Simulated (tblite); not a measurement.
# C2H4FNS (SMILES NC(F)C=S) at IPEA1-xTB

Aim: the solvation energy at fixed shape (ALPB, thf) of C2H4FNS at IPEA1-xTB, from 2 runs. 

The results are computed with tblite 0.8.0.

2 further runs of the same task are left out: 2 set aside as unsound or not needed.

### 1 The system as given

The species is C2H4FNS (9 atoms), meant as a singlet with charge 0. As SMILES, `NC(F)C=S`. Geometry: relaxed at GFN2-xTB. This is one conformer, not always the lowest.

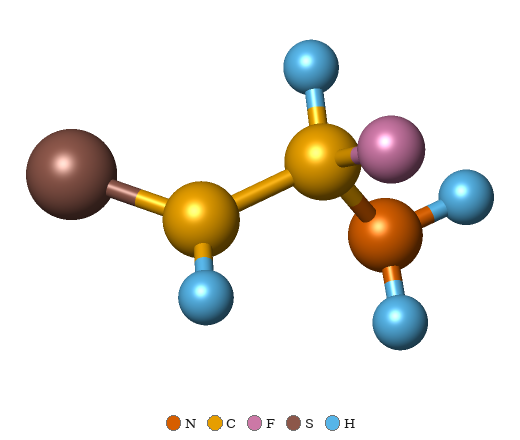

The structure, seen from a chosen angle (nitrogen orange, carbon amber, fluorine pink, sulfur brown, hydrogen blue).

### 2 A calculation of the kind “dissociation” at IPEA1-xTB

The input, job.py:

```python
"""IPEA1-xTB bond snapping energies"""
import json
import numpy as np
from tblite.interface import Calculator
from tblite.interface import symbols_to_numbers

geometry = """
N      0.295370     0.708260     0.997800
C     -0.408270    -0.201410     0.179520
F     -0.303730    -1.531930     0.653310
C      0.149400    -0.172640    -1.212090
S     -0.540520     0.621380    -2.426180
H     -0.080010     0.756390     1.935940
H      1.286560     0.503870     1.035020
H     -1.480200     0.028060     0.187440
H      1.081400    -0.711980    -1.350750
"""
lines = [l.split() for l in geometry.strip().splitlines()]
symbols = [l[0] for l in lines]
numbers = np.array(symbols_to_numbers(symbols))
positions = np.array([l[1:4] for l in lines], float) / 0.52917721

def run(atoms, charge, uhf):
    tb = Calculator("IPEA1-xTB", numbers[atoms], positions[atoms], charge=charge, uhf=uhf)
    tb.set("verbosity", 0)
    return tb.singlepoint()

wfn = run(list(range(len(numbers))), 0, 0)
a, b = [0, 1, 3, 4, 5, 6, 7, 8], [2]  # atoms on either side of the bond
channels = [[0, 1, 0, 1], [1, 0, -1, 0], [-1, 0, 1, 0]]  # charge and unpaired electrons of a, then of b
print(f"whole molecule: E = {wfn.get('energy'):.8f} Eh")
print("fragment a:", " ".join(symbols[i] for i in a), "  fragment b:", " ".join(symbols[i] for i in b))
de = []
for qa, na, qb, nb in channels:
    ea, eb = run(a, qa, na).get("energy"), run(b, qb, nb).get("energy")
    de.append(float(ea + eb - wfn.get("energy")))
    print(f"a({qa:+d}, {na}) + b({qb:+d}, {nb}): E(a) = {ea:.6f}, E(b) = {eb:.6f} Eh, snapping energy {de[-1] * 627.5095:.3f} kcal/mol")
out = {k: np.asarray(wfn.get(k)).tolist() for k in ("energy", "gradient", "charges", "dipole", "orbital-energies", "orbital-occupations")}
out.update(symbols=symbols, positions=(positions * 0.529177210903).tolist(), snap=de)
json.dump(out, open("results.json", "w"))
```

The run is started by

```console
$ python job.py
```

The log of the run:

```text
whole molecule: E = -19.99128231 Eh
fragment a: N C C S H H H H   fragment b: F
a(+0, 1) + b(+0, 1): E(a) = -14.487662, E(b) = -5.232279 Eh, snapping energy 170.269 kcal/mol
a(+1, 0) + b(-1, 0): E(a) = -14.047646, E(b) = -5.627744 Eh, snapping energy 198.225 kcal/mol
a(-1, 0) + b(+1, 0): E(a) = -14.720491, E(b) = -4.216279 Eh, snapping energy 661.717 kcal/mol
```

Run time: 0.37 s. Hardware: 1 thread of Intel Xeon at 2.50GHz (Skylake/Cascade Lake), shared host; peak memory 0.07 GiB.

### 3 A calculation of the kind “dissociation” at IPEA1-xTB (ALPB thf)

The input, calc.py:

```python
# IPEA1-xTB bond snapping energies
import json
import numpy as np
from tblite.interface import Calculator

symbols = ["N", "C", "F", "C", "S", "H", "H", "H", "H"]
numbers = np.array([7, 6, 9, 6, 16, 1, 1, 1, 1])
positions = np.array([
    [0.295370, 0.708260, 0.997800],
    [-0.408270, -0.201410, 0.179520],
    [-0.303730, -1.531930, 0.653310],
    [0.149400, -0.172640, -1.212090],
    [-0.540520, 0.621380, -2.426180],
    [-0.080010, 0.756390, 1.935940],
    [1.286560, 0.503870, 1.035020],
    [-1.480200, 0.028060, 0.187440],
    [1.081400, -0.711980, -1.350750],
]) / 0.5291772  # angstrom to bohr

def run(atoms, charge, uhf):
    calculator = Calculator("IPEA1-xTB", numbers[atoms], positions[atoms], charge=charge, uhf=uhf)
    calculator.set("verbosity", 0)
    calculator.add("alpb-solvation", "thf")
    return calculator.singlepoint()

result = run(list(range(len(numbers))), 0, 0)
a, b = [0, 1, 2, 3, 5, 6, 7, 8], [4]  # atoms on either side of the bond
channels = [[0, 0, 0, 0], [1, 1, -1, 1], [-1, 1, 1, 1]]  # charge and unpaired electrons of a, then of b
print(f"whole molecule: E = {result.get('energy'):.8f} Eh")
print("fragment a:", " ".join(symbols[i] for i in a), "  fragment b:", " ".join(symbols[i] for i in b))
de = []
for qa, na, qb, nb in channels:
    ea, eb = run(a, qa, na).get("energy"), run(b, qb, nb).get("energy")
    de.append(float(ea + eb - result.get("energy")))
    print(f"a({qa:+d}, {na}) + b({qb:+d}, {nb}): E(a) = {ea:.6f}, E(b) = {eb:.6f} Eh, snapping energy {de[-1] * 627.5095:.3f} kcal/mol")
out = {k: np.asarray(result.get(k)).tolist() for k in ("energy", "gradient", "charges", "dipole", "orbital-energies", "orbital-occupations")}
out.update(symbols=symbols, positions=(positions * 0.529177210903).tolist(), snap=de)
json.dump(out, open("results.json", "w"))
```

The run is started by

```console
$ python calc.py
```

The log of the run:

```text
whole molecule: E = -20.00362138 Eh
fragment a: N C F C H H H H   fragment b: S
a(+0, 0) + b(+0, 0): E(a) = -16.094294, E(b) = -3.589702 Eh, snapping energy 200.568 kcal/mol
a(+1, 1) + b(-1, 1): E(a) = -15.636923, E(b) = -3.966633 Eh, snapping energy 251.045 kcal/mol
a(-1, 1) + b(+1, 1): E(a) = -16.367649, E(b) = -3.008410 Eh, snapping energy 393.802 kcal/mol
```

Run time: 0.46 s. Hardware: 1 thread of Intel Xeon at 2.50GHz (Skylake/Cascade Lake), shared host; peak memory 0.069 GiB.

### 4 Results

Level: IPEA1-xTB.

| quantity | value |
| --- | --- |
| gas phase: total energy | -19.99128 Eh |
| gas phase: dipole moment | 2.37 D |
| gas phase: HOMO energy | -10.98 eV |
| gas phase: LUMO energy | -8.57 eV |
| gas phase: HOMO–LUMO gap | 2.41 eV |
| gas phase: largest force on an atom | 0.944 eV/Å |
| ALPB, thf: total energy | -20.00362 Eh |
| ALPB, thf: dipole moment | 2.65 D |
| ALPB, thf: HOMO energy | -10.88 eV |
| ALPB, thf: LUMO energy | -8.46 eV |
| ALPB, thf: HOMO–LUMO gap | 2.43 eV |
| ALPB, thf: largest force on an atom | 1.066 eV/Å |
| energy change from gas to solvent at fixed shape | -0.336 eV |

**Reading.** The solvent model (ALPB, thf) lowers the energy by 0.34 eV (−32.4 kJ/mol) at the same shape. The largest force (ALPB, thf) is 1.07 eV/Å: the shape isn't a stationary point for this species at this level. The largest force (gas phase) is 0.94 eV/Å: the shape isn't a stationary point for this species at this level. Mulliken charges (ALPB, thf) run from -0.33 on N1 to +0.19 on H6.
